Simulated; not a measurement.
**Geometry relaxation, with input and output: C$_{2}$H$_{7}$BSi (part 2 of 2)**

C$_{2}$H$_{7}$BSi; RKS PBE/6-31G*. It belongs to a series of runs on one base structure; here: end point B relaxed.

Geometry of the input (Å):
```
Si -0.8793  1.4850  -0.8137
B  -0.0263  0.0160  -0.0177
C  0.2933  -0.9463  1.2106
C  1.0425  -1.2404  -0.0649
H  -1.7737  1.0500  -1.9474
H  -1.7623  2.2126  0.1838
H  0.0975  2.4796  -1.3386
H  -0.4795  -1.5918  1.5049
H  0.9760  -0.4456  2.0278
H  -0.6479  0.4827  -0.8921
H  2.0275  -0.9654  -0.1263
```

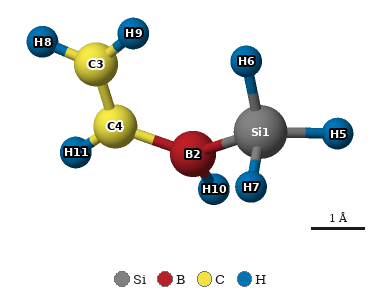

**Figure 1.** The geometry at step 16 of the log (ball-and-stick view, seen at a tilt; atoms are numbered from 1 in the order of the input).

Trajectory as extended XYZ, continued
```
11
Properties=species:S:1:pos:R:3:forces:R:3 step=5 energy=-10728.97796
Si   -0.9066    1.6652   -0.7947    0.2964  -0.3357   0.2282
B    -0.0295   -0.1247   -0.1082   -1.0469   1.3716  -1.0180
C     0.2850   -0.8469    1.2655    0.1701  -0.6429   0.3192
C     1.1737   -0.8551    0.0442    1.2172  -0.3700  -0.1349
H    -1.7799    1.3106   -1.9700   -0.0929   0.4320   0.0025
H    -1.7689    2.2545    0.2778   -0.0217   0.0259   0.0186
H     0.1617    2.6056   -1.2673   -0.0246   0.0362  -0.0149
H    -0.2037   -1.7891    1.6168    0.3884   0.2297  -0.1379
H     0.6014   -0.2169    2.1152   -0.1025   0.0141  -0.0596
H    -0.7856   -0.1158   -1.1111    0.4260  -1.0084   0.2377
H     2.1202   -1.3509   -0.3418   -1.2096   0.2475   0.5589
11
Properties=species:S:1:pos:R:3:forces:R:3 step=7 energy=-10729.54963
Si   -0.8771    1.6514   -0.7378   -0.2970   0.0366   0.2521
B    -0.0611   -0.1455   -0.2353   -0.5035   0.4676  -1.2087
C     0.2805   -0.8018    1.2298    0.9376  -0.1692  -0.0488
C     1.2002   -0.8119    0.0609   -0.6538   0.1283   0.5597
H    -1.8194    1.4631   -1.8988    0.0902   0.1005   0.0479
H    -1.7206    2.2571    0.3473    0.0582   0.0596   0.1009
H     0.1606    2.6425   -1.1779    0.0926  -0.0066   0.0099
H    -0.0397   -1.7769    1.6375    0.0487   0.0806   0.0966
H     0.4472   -0.0390    2.0142   -0.2132  -0.0959  -0.2207
H    -0.7295   -0.4371   -1.2587    0.7337  -0.5105   0.3593
H     2.0266   -1.4654   -0.2548   -0.2935  -0.0910   0.0518
11
Properties=species:S:1:pos:R:3:forces:R:3 step=8 energy=-10729.85882
Si   -0.8929    1.6591   -0.6927   -0.2200   0.1532   0.0804
B    -0.0718   -0.1418   -0.3108   -0.1975   0.2380  -1.1684
C     0.3003   -0.7836    1.2082    0.8458  -0.0304   0.4333
C     1.1923   -0.7959    0.0666   -0.6288   0.2459   0.5201
H    -1.8227    1.5014   -1.8658    0.0113   0.0705   0.0724
H    -1.7097    2.2811    0.4030    0.0494   0.0409   0.1086
H     0.1577    2.6454   -1.1354    0.0249  -0.0361   0.0771
H     0.0137   -1.7540    1.6500    0.0337   0.1029   0.1835
H     0.3784    0.0403    1.9541   -0.3225  -0.2769  -0.4779
H    -0.6331   -0.5933   -1.3241    0.5934  -0.2827   0.2957
H     1.9556   -1.5223   -0.2267   -0.1897  -0.2254  -0.1249
11
Properties=species:S:1:pos:R:3:forces:R:3 step=9 energy=-10730.17788
Si   -0.9164    1.6760   -0.6615   -0.0533   0.0066  -0.0092
B    -0.0592   -0.1245   -0.3976    0.0192   0.0122  -1.1589
C     0.3437   -0.7777    1.2048    0.4177   0.2161   1.1795
C     1.1832   -0.7873    0.0786   -0.0921   0.0418   0.1522
H    -1.8448    1.5435   -1.8347   -0.0651   0.0813   0.0535
H    -1.6988    2.2971    0.4572    0.0197   0.0114   0.1240
H     0.1497    2.6503   -1.0903   -0.0001   0.0316   0.0624
H     0.0708   -1.7320    1.6928    0.0621   0.1593   0.1736
H     0.2748    0.1159    1.8812   -0.2642  -0.5854  -0.7127
H    -0.5043   -0.7281   -1.3808    0.3551   0.0038   0.2415
H     1.8691   -1.5966   -0.2232   -0.3991   0.0214  -0.1059
11
Properties=species:S:1:pos:R:3:forces:R:3 step=11 energy=-10730.72678
Si   -0.9333    1.6980   -0.6481    0.3878  -0.2698  -0.1689
B     0.0628   -0.0981   -0.6692    0.0010  -0.2884  -0.7972
C     0.4605   -0.7812    1.3017   -0.9779   1.1452   1.8615
C     1.1297   -0.8290    0.1283   -0.0609  -0.1960  -0.8464
H    -1.9193    1.6465   -1.7780   -0.0908   0.0910   0.0372
H    -1.6603    2.2126    0.5680    0.0941  -0.1341   0.0385
H     0.1003    2.7302   -1.0192   -0.0770   0.1049   0.0141
H     0.2337   -1.6707    1.9268    0.3479   0.2796   0.0322
H     0.0470    0.2175    1.7223    0.4202  -1.5841  -0.7057
H    -0.3017   -0.8337   -1.6099    0.1540   0.4831   0.4025
H     1.6485   -1.7556   -0.1964   -0.1984   0.3687   0.1321
11
Properties=species:S:1:pos:R:3:forces:R:3 step=12 energy=-10730.95139
Si   -0.8902    1.6884   -0.6764    0.0306   0.0015  -0.1419
B     0.0769   -0.1097   -0.7678   -0.3851   0.0103  -0.6994
C     0.4413   -0.7822    1.3590   -0.0210   0.7988   0.0098
C     1.0449   -0.8438    0.1104   -0.4046  -0.4007   1.4179
H    -1.9378    1.6956   -1.7576    0.0058   0.0664   0.0528
H    -1.5963    2.1369    0.5866    0.1656  -0.1717  -0.0280
H     0.0905    2.7839   -1.0130   -0.0276   0.0014  -0.0019
H     0.3659   -1.6470    2.0665    0.2369   0.5443  -0.3281
H    -0.0645    0.1928    1.6985    0.5000  -1.4310  -0.4218
H    -0.2749   -0.8311   -1.6962    0.0494   0.3393   0.0187
H     1.6119   -1.7475   -0.1837   -0.1501   0.2414   0.1220
11
Properties=species:S:1:pos:R:3:forces:R:3 step=13 energy=-10731.11845
Si   -0.8743    1.6969   -0.7235   -0.2028   0.1242   0.0533
B     0.0372   -0.1097   -0.8769    0.8816  -0.7898   0.6615
C     0.4528   -0.7820    1.4151   -0.4498   0.1542   0.6887
C     0.9591   -0.8802    0.1523   -0.9384   0.4284  -0.4762
H    -1.9684    1.7575   -1.7612    0.0493   0.0950   0.1000
H    -1.5188    2.0487    0.6106    0.1684  -0.1253  -0.1902
H     0.0892    2.8214   -1.0192   -0.0159  -0.0751  -0.0196
H     0.5186   -1.6150    2.1839    0.1454   0.9500  -0.6081
H    -0.1521    0.1367    1.6991    0.4908  -1.0944  -0.1356
H    -0.2593   -0.7840   -1.8420    0.0758   0.1464  -0.0811
H     1.5837   -1.7540   -0.1120   -0.2044   0.1862   0.0073
11
Properties=species:S:1:pos:R:3:forces:R:3 step=15 energy=-10731.26546
Si   -0.8180    1.6397   -0.7466   -0.7633  -0.1509  -0.0841
B     0.0072   -0.2117   -1.0097   -0.2402   0.7491  -0.1548
C     0.3927   -0.7322    1.4544   -0.0051   0.2211   0.5702
C     0.7638   -0.8433    0.1544    0.1433  -1.0143   0.0179
H    -2.0341    1.8974   -1.6050    0.2228   0.0111  -0.2127
H    -1.4538    1.8669    0.6107    0.3992   0.0052   0.0711
H     0.1945    2.7149   -1.0217    0.0256   0.0578   0.0440
H     0.7619   -1.4224    2.2523   -0.1424   0.4437  -0.4725
H    -0.3050    0.0587    1.7812    0.0303  -0.2716  -0.0360
H    -0.0960   -0.7592   -2.0974    0.1398   0.0441   0.3542
H     1.4546   -1.6724   -0.0463    0.1900  -0.0953  -0.0974
11
Properties=species:S:1:pos:R:3:forces:R:3 step=16 energy=-10731.36506
Si   -0.8782    1.6644   -0.7561   -0.1259  -0.1814   0.0814
B    -0.0031   -0.1688   -0.9868    0.0500  -0.2918   0.3148
C     0.3924   -0.7657    1.4640    0.1085   0.1424   0.1787
C     0.7400   -0.9296    0.1580   -0.4116   0.3313  -0.0173
H    -2.0278    1.9148   -1.7084    0.1278  -0.0366   0.1283
H    -1.3793    1.9181    0.6549    0.0525  -0.0012  -0.1865
H     0.1515    2.7267   -1.0284    0.0407   0.0356  -0.0265
H     0.8465   -1.3597    2.2821   -0.2350   0.0980  -0.2528
H    -0.3682   -0.0208    1.7694    0.2747  -0.2296  -0.0846
H    -0.0768   -0.7214   -2.0612    0.0883   0.1094  -0.0543
H     1.4709   -1.7217   -0.0611    0.0299   0.0238  -0.0812
11
Properties=species:S:1:pos:R:3:forces:R:3 step=18 energy=-10731.31011 accepted=F
Si   -0.9287    1.6010   -0.7043    0.3433   0.2378  -0.1821
B     0.1223   -0.1117   -0.9987   -0.7357  -0.4502  -0.2585
C     0.3899   -0.7146    1.4425    0.2367  -0.4195   0.6615
C     0.6554   -0.9957    0.1417   -0.1756   0.2051   0.0960
H    -2.1208    1.8006   -1.6058    0.0561  -0.1169   0.0395
H    -1.3517    1.9786    0.6960    0.0248  -0.1112  -0.0682
H     0.0757    2.6532   -1.1257   -0.1093   0.1087   0.0327
H     0.8252   -1.3144    2.2556   -0.0826  -0.1819  -0.0353
H    -0.2719    0.0732    1.8283    0.1362   0.2334  -0.4701
H     0.2430   -0.5187   -2.1434    0.1287   0.2907   0.1606
H     1.2293   -1.9151   -0.0597    0.1775   0.2041   0.0239
11
Properties=species:S:1:pos:R:3:forces:R:3 step=19 energy=-10731.40848
Si   -0.9002    1.6393   -0.7353    0.0269  -0.0817   0.0201
B     0.0342   -0.1441   -0.9748    0.0564  -0.0143   0.0145
C     0.4032   -0.7553    1.4797    0.0009  -0.0003  -0.1028
C     0.6598   -0.9822    0.1651    0.0067  -0.0103  -0.0159
H    -2.0852    1.7943   -1.6459   -0.0235   0.0104  -0.0071
H    -1.3554    1.9578    0.6624   -0.0242   0.0309   0.0326
H     0.0824    2.7169   -1.1141    0.0071   0.0323  -0.0284
H     0.8067   -1.3847    2.2822    0.0139  -0.0179   0.0318
H    -0.2446    0.0708    1.7914   -0.0307   0.0335   0.0480
H     0.1531   -0.5388   -2.1133    0.0069  -0.0017   0.0128
H     1.3138   -1.8375   -0.0710   -0.0404   0.0192  -0.0054
11
Properties=species:S:1:pos:R:3:forces:R:3 step=20 energy=-10731.41310
Si   -0.8937    1.6394   -0.7284   -0.0268   0.0426   0.0248
B     0.0690   -0.1241   -0.9717    0.0383  -0.0673   0.0124
C     0.3961   -0.7643    1.4797   -0.0144   0.0184  -0.0038
C     0.6460   -0.9987    0.1656   -0.0285   0.0388  -0.0217
H    -2.1136    1.7347   -1.6049    0.0026  -0.0025   0.0040
H    -1.3259    1.9948    0.6724    0.0164  -0.0125  -0.0271
H     0.0370    2.7393   -1.1760   -0.0101   0.0025  -0.0099
H     0.7787   -1.4057    2.2848   -0.0001  -0.0059  -0.0102
H    -0.2212    0.0861    1.7955    0.0118  -0.0106   0.0059
H     0.2298   -0.4896   -2.1156    0.0013   0.0215   0.0203
H     1.2654   -1.8755   -0.0751    0.0095  -0.0249   0.0053
11
Properties=species:S:1:pos:R:3:forces:R:3 step=22 energy=-10731.41577
Si   -0.8853    1.6449   -0.7253   -0.0127   0.0849  -0.0239
B     0.1095   -0.1028   -0.9667    0.0094  -0.0356  -0.0831
C     0.3842   -0.7739    1.4803   -0.0067   0.0273   0.0473
C     0.6248   -1.0169    0.1662    0.0137  -0.0019  -0.0070
H    -2.1468    1.6635   -1.5517    0.0335  -0.0092   0.0195
H    -1.2786    2.0268    0.6795    0.0154  -0.0141  -0.0206
H    -0.0241    2.7708   -1.2510   -0.0391  -0.0497   0.0191
H     0.7428   -1.4320    2.2836   -0.0063   0.0010  -0.0145
H    -0.1906    0.1050    1.8027    0.0220  -0.0434  -0.0272
H     0.3229   -0.4298   -2.1164   -0.0094   0.0296   0.0751
H     1.2090   -1.9191   -0.0749   -0.0198   0.0112   0.0151
11
Properties=species:S:1:pos:R:3:forces:R:3 step=23 energy=-10731.41668
Si   -0.8807    1.6476   -0.7275   -0.0061  -0.0003   0.0288
B     0.1213   -0.0960   -0.9693    0.0075  -0.0063  -0.0228
C     0.3795   -0.7724    1.4798   -0.0041  -0.0059  -0.0051
C     0.6185   -1.0178    0.1657    0.0042  -0.0046   0.0004
H    -2.1543    1.6404   -1.5302   -0.0076  -0.0002  -0.0060
H    -1.2530    2.0238    0.6832   -0.0018   0.0065  -0.0066
H    -0.0463    2.7788   -1.2697    0.0043   0.0102  -0.0111
H     0.7279   -1.4363    2.2814    0.0062  -0.0094   0.0115
H    -0.1853    0.1113    1.8003   -0.0014   0.0073  -0.0017
H     0.3500   -0.4146   -2.1150    0.0008   0.0030   0.0107
H     1.1900   -1.9282   -0.0724   -0.0020  -0.0004   0.0020
11
Properties=species:S:1:pos:R:3:forces:R:3 step=25 energy=-10731.41697 accepted=F
Si   -0.8743    1.6550   -0.7254   -0.0142   0.0112  -0.0255
B     0.1457   -0.0809   -0.9647    0.0358   0.0119   0.0242
C     0.3743   -0.7823    1.4817   -0.0403  -0.0267  -0.0033
C     0.6066   -1.0281    0.1664    0.0004   0.0082  -0.0096
H    -2.1730    1.5887   -1.4893    0.0173   0.0016   0.0109
H    -1.2199    2.0622    0.6833    0.0042  -0.0069  -0.0003
H    -0.0930    2.7955   -1.3284   -0.0092  -0.0230   0.0094
H     0.7012   -1.4624    2.2798    0.0140   0.0192  -0.0009
H    -0.1680    0.1145    1.8058    0.0126   0.0011   0.0003
H     0.4131   -0.3737   -2.1084   -0.0130  -0.0056  -0.0003
H     1.1551   -1.9521   -0.0745   -0.0075   0.0092  -0.0050
11
Properties=species:S:1:pos:R:3:forces:R:3 step=26 energy=-10731.41720
Si   -0.8759    1.6535   -0.7263    0.0010   0.0010  -0.0021
B     0.1428   -0.0825   -0.9654   -0.0045  -0.0053   0.0078
C     0.3731   -0.7811    1.4811    0.0010  -0.0029  -0.0037
C     0.6089   -1.0256    0.1662    0.0027   0.0045  -0.0027
H    -2.1685    1.5999   -1.4991    0.0055  -0.0006   0.0029
H    -1.2269    2.0513    0.6836    0.0000   0.0010  -0.0002
H    -0.0823    2.7918   -1.3147   -0.0034  -0.0036   0.0008
H     0.7085   -1.4553    2.2803   -0.0019   0.0014   0.0025
H    -0.1713    0.1145    1.8046   -0.0002   0.0007   0.0003
H     0.3973   -0.3834   -2.1098    0.0031   0.0000  -0.0023
H     1.1621   -1.9467   -0.0742   -0.0033   0.0038  -0.0032
```

Results in brief

| quantity | value |
| --- | --- |
| outcome | converged |
| total energy | −10731.4172 eV |
| mean-field energy | −10731.4172 eV |
| largest force (length of the vector) at the end | 0.010 eV/Å |
| wall time | 82 s |
| peak memory | 0.12 GiB |

Hardware: one thread of Arm Neoverse V1. The host was shared with other jobs. The program was a development build.
